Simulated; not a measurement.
Single-point calculation, with input and output: Y

The run: single-point calculation of Y (Fm-3m, 1 atom in the cell). Method and program: DFT, PBEsol, all-electron LAPW, no spin polarisation.

Some settings of this run were made unusual or wrong on purpose. Figures and captions count atoms from 1; the log counts them from 0 in places.

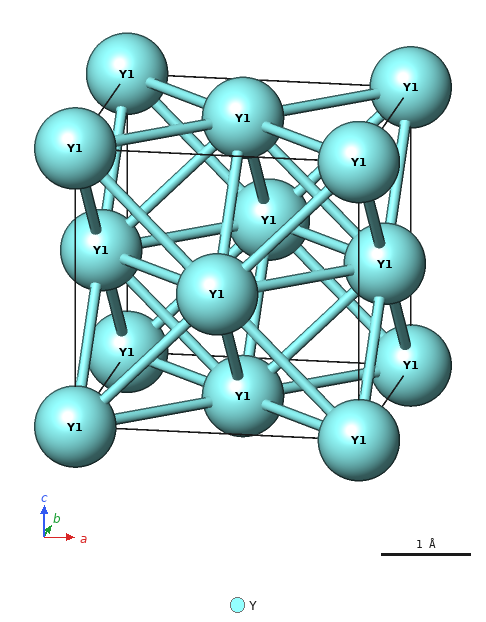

Figure 1. The input geometry (ball-and-stick view of the cell 4 times as large as that of the calculation, set on its symmetry axes, seen slightly off an axis; atoms are numbered from 1 in the order of the input). An atom can appear more than once, as a periodic image.

**Input file**
```yaml
crystal:
  lattice:
    - [0.0, 1.61959757, 1.61959757]
    - [1.61959757, 0.0, 1.61959757]
    - [1.61959757, 1.61959757, 0.0]
  atoms:
    - { symbol: "Y", position: [0.0, 0.0, 0.0] }
kpoints:
  mp_grid: { grid: [13, 13, 13] }
scf:
  occupations: { method: fermi_dirac, width: 0.1 }
  max_iter: 60
hamiltonian:
  xc: pbesol
  pseudopotentials: { kind: all_electron, lapw: { basis_error: 0.001 } }
output:
  forces: true
  stress: true
  eigenvalues: true
  populations: true
```

Run on 1 thread of Arm Neoverse V1, 112 GiB of memory available, shared host.

Launch command:
```bash
dft run input.yaml --threads 1 --pin off --max-ram 2048MiB --backend cpu --events-out ev --progress --plain --runs-dir out
```

**Log**
```
Y: projections on atomic orbitals take those of the free atom 1s2 2s2 2p6 3s2 3p6 3d10 4s2 4p6 4d1 5s2, of charge +0.00 (hamiltonian.pseudopotentials.projection_atoms)
LAPW: plane waves up to 9.173 Å⁻¹, error target 1.0e-3 eV per atom; small_component_spin mean_spin; Y in spheres of 1.145 Å, 29 of its electrons in bands, Dirac shells [] (how accurate: hamiltonian.pseudopotentials.lapw.basis_error, Limitations)
Engine: dft, aarch64-unknown-linux-gnu
Pseudopotentials: kind: all_electron
Pseudopotential: Y, LAPW, valence charge 29, lapw/all_electron/scalar/gaussian/Y, Koelling and Harmon's equation, gaussian nucleus
Functional definition: PBEsol
  exchange = pbesol_x
  correlation = pbesol_c
Crystal: 1 atoms, lattice volume = 8.497 Å³
Basis set: ecut = 320.5751110114812 eV, 113 PW (Γ), exchange–correlation at level 2
Bands: 19, of which v1, the nominal top of the filled ones, is band 15 counted from 1 (14 counted from 0)
Symmetry: 48 space group operations
Space group: Fm-3m (ITA 225), of the structure as read, at distance tolerance 2.0e-5 Å
k-points: 84 of 2197
Non-local potential: Y, projectors of the file, none
Initial density: superposition of atomic densities (chi_scale 0.1, normalization cell)
Initial wavefunctions: plane waves of lowest kinetic energy (no species holds an atomic orbital)
Functional: x = pbesol(κ = 0.804, μ = 0.12345679012345678), c = pbesol(β = 0.046)
iter 1 solved again at ethr=8.02e-5 eV; its pass at ethr=1.00e-1 eV (dr2=2.33e-2 eV) is discarded
SCF iter   1: F=—  HF=-92054.283643 eV  |F-HF|=—  |Δ(HF+E_count)|=         —  Δρ=2.72e-2  dr2=2.35e-2  ethr=8.02e-5  ⟨swp⟩=3.3  Hψ=11282  notcnv=0
preconditioner: auto → none  [metal: Δε(μ)=0.056 eV  Ē_g=26.938 eV  σ=0.100 eV  W_gap=0.14  n_scr=0 (ndim 8)  ℏωp=38.2 eV  f_vac=0.000  D(μ)=0.71/eV (n_scr^D=14)]
SCF iter   2: F=—  HF=-92054.031066 eV  |F-HF|=—  |Δ(HF+E_count)|=   2.53e-1  Δρ=8.41e-3  dr2=2.35e-3  ethr=8.02e-5  ⟨swp⟩=2.7  Hψ=5009  notcnv=0
iter 3 solved again at ethr=5.36e-7 eV; its pass at ethr=8.09e-6 eV (dr2=1.55e-4 eV) is discarded
SCF iter   3: F=—  HF=-92054.013117 eV  |F-HF|=—  |Δ(HF+E_count)|=   1.79e-2  Δρ=1.99e-3  dr2=1.55e-4  ethr=5.36e-7  ⟨swp⟩=2.0  Hψ=7776  notcnv=0
SCF iter   4: F=—  HF=-92054.012874 eV  |F-HF|=—  |Δ(HF+E_count)|=   2.43e-4  Δρ=4.66e-4  dr2=6.82e-6  ethr=5.35e-7  ⟨swp⟩=2.0  Hψ=4578  notcnv=0
SCF iter   5: F=-92054.012874 eV  HF=-92054.012874 eV  |F-HF|=1.70e-8  |Δ(HF+E_count)|=   2.57e-7  Δρ=3.70e-5  dr2=3.20e-8  ethr=2.35e-8  ⟨swp⟩=2.8  Hψ=4655  notcnv=0
SCF 1 converged in 5 iterations: F = -92054.012874 eV  dr2 = 3.20e-8
```

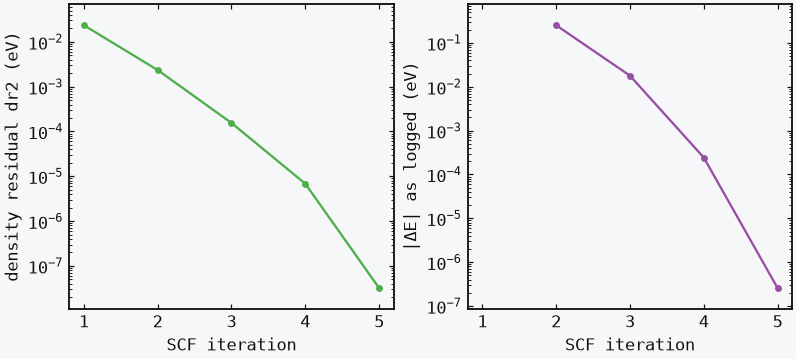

Figure 2. Convergence of the self-consistent field: density residual dr2 and size of the energy change against the SCF iteration. The residual falls at every step.

```
SCF converged after 5 iterations
Free energy (F): -92054.012874 eV
Harris-Foulkes:  -92054.012874 eV  (|F-HF|=1.70e-8)
Internal energy: -92053.988087 eV  (E = F + TS)
E sigma→0 (E₀):  -92054.000480 eV
Entropy (-TS):   -0.024787 eV (-24.787 meV/atom)
Fermi energy:    44.102366 eV
--- Per-component energies (eV) ---
  E_band       = -2786.800831
  E_kinetic    = 95007.427262
  E_xc         = -2952.592904
  E_electrostatic = -184108.822445  (all electrons and nuclei)
  E_smearing   = -0.024787  (= −TS)
  E_closure    = 0.000000  (closes the sum)
  E_atoms      = -92060.780475  (free atoms, spherical and without spin; not in F)
  Σ components = -92054.012874   (vs F -92054.012874, Δ=0.00e0)
  Basis errors (estimates in eV, not in F): energy 2.2e-4 per atom: plane waves 2.0e-4 (1.5e-4 summed), levels above the bands 6.2e-48, relativity 2.7e-8, radial functions 1.4e-5, core shells 9.1e-14; eigenvalues (radial functions only) 1.4e-5; not estimated: angular momenta, meshes, grids; target (lapw.basis_error) 1.0e-3; muffin-tin radii Y 1.145 Å
--- Forces (eV/Å), atoms counted from 1 ---
  atom   1  Y      0.00000000    -0.00000000     0.00000000
  max |Σ_I F_I| component: 2.04e-30 eV/Å
--- Stress (GPa, compression-positive) ---
      536.321183       0.000000       0.000000
        0.000000     536.321183      -0.000000
        0.000000      -0.000000     536.321183
  P = ⅓ Tr σ = 536.3212 GPa (5363.212 kbar)
--- Band table (eV; the first three rows and the last of 84) ---
  k-point 0: bands = ["-316.6310", "-234.5857", "-234.5857", "-234.5857", "-99.4284", "-99.4284", "-99.4284", "-99.4241", "-99.4241", "-4.0746", "27.3468", "27.3468", "27.3468", "45.3626", "45.3626", "45.3626", "47.5514", "54.0379", "54.0379"]
  k-point 1: bands = ["-316.6310", "-234.5857", "-234.5857", "-234.5857", "-99.4283", "-99.4282", "-99.4282", "-99.4240", "-99.4240", "-3.8779", "26.2787", "27.2096", "27.2096", "44.7670", "45.7071", "45.7071", "48.3406", "53.2807", "53.2807"]
  k-point 2: bands = ["-316.6310", "-234.5858", "-234.5857", "-234.5857", "-99.4281", "-99.4278", "-99.4278", "-99.4239", "-99.4239", "-3.2986", "23.6612", "26.8530", "26.8530", "43.5028", "46.4176", "46.4176", "50.4795", "52.1602", "52.1602"]
  k-point 83: bands = ["-316.6309", "-234.5860", "-234.5860", "-234.5859", "-99.4266", "-99.4257", "-99.4245", "-99.4223", "-99.4217", "3.1398", "16.3015", "17.3008", "20.3388", "41.4594", "45.2775", "47.5495", "51.2009", "62.8913", "69.4181"]
--- Löwdin populations: 1 site ---
  site symbol       q [e]
     0      Y     38.9388
  spilling = 0.001568 (of n_electrons = 39.000000)
```

**File populations.tsv**
```
# site	symbol	l	j	q
# orbitals = lowdin
# n_electrons = 39.000000
# spilling = 0.001568
# projection_atom_Y: 1s2 2s2 2p6 3s2 3p6 3d10 4s2 4p6 4d1 5s2
0	Y	0_1S	-	1.999967
0	Y	0_2S	-	1.998490
0	Y	0_3S	-	1.973434
0	Y	0_4S	-	1.609167
0	Y	0_5S	-	0.348947
0	Y	1_2P	-	5.999980
0	Y	1_3P	-	5.996320
0	Y	1_4P	-	5.441930
0	Y	2_3D	-	9.999354
0	Y	2_4D	-	3.571259
```

**Outcome**

```json
{"quantity": "outcome", "value": "converged"}
{"quantity": "space group (tolerance 0.01 Å)", "value": "Fm-3m (225)"}
{"quantity": "electrons in bands (core shells apart)", "value": "29"}
{"quantity": "free energy", "value": "−92054.0129 eV"}
{"quantity": "Fermi energy", "value": "44.102 eV"}
{"quantity": "pressure", "value": "536.32 GPa"}
{"quantity": "largest force (length of the vector)", "value": "under 0.001 eV/Å"}
{"quantity": "wall time", "value": "6.6 s"}
{"quantity": "peak memory", "value": "0.26 GiB"}
```

**What went wrong**

The input was spoiled on purpose: a lattice far too small (`crystal.lattice`). The atoms are squeezed together and the pressure is enormous. The program still converged, but the numbers can't be taken as results for the intended system.
